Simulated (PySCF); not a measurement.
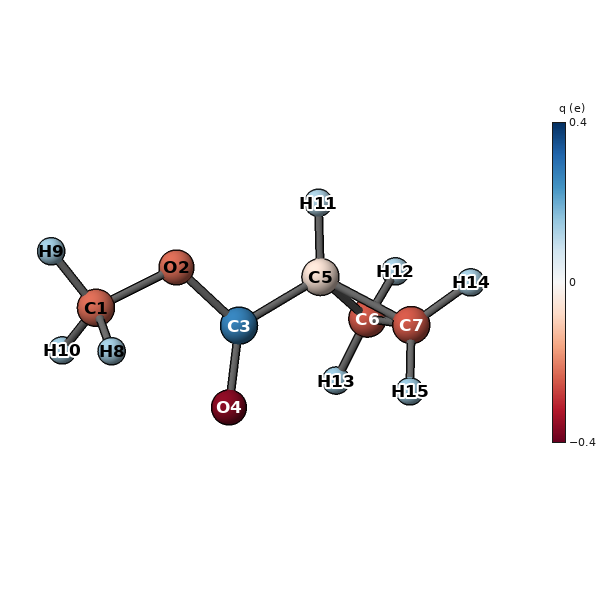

Atoms are coloured by their Mulliken charges. The geometry was computed by an optimisation with PBE0-D3(BJ)/def2-SVP. No frequency run is at hand to confirm it as a minimum. Method: PBE0/def2-TZVP, gas phase (PySCF 2.14.0).

Question: Which atom carries the highest charge (most positive or least negative)?

Answer: C3 (0.27 e).

Question: And the lowest?

Answer: O4 (−0.36 e).

Give the Mulliken charges atom by atom.

| atom | value (e) |
| --- | --- |
| C1 | −0.22 |
| O2 | −0.22 |
| C3 | 0.27 |
| O4 | −0.36 |
| C5 | −0.06 |
| C6 | −0.25 |
| C7 | −0.24 |
| H8 | 0.14 |
| H9 | 0.14 |
| H10 | 0.14 |
| H11 | 0.12 |
| H12 | 0.13 |
| H13 | 0.15 |
| H14 | 0.13 |
| H15 | 0.15 |

Mulliken values depend strongly on the basis set and can even reverse the polarity of a bond.

The PBE0/def2-TZVP NMR shielding run behind this (15 atoms in its input) needed 30 s on one thread of Arm Neoverse V2, with a peak memory of 1 GiB. The host was shared, so the time is rough.
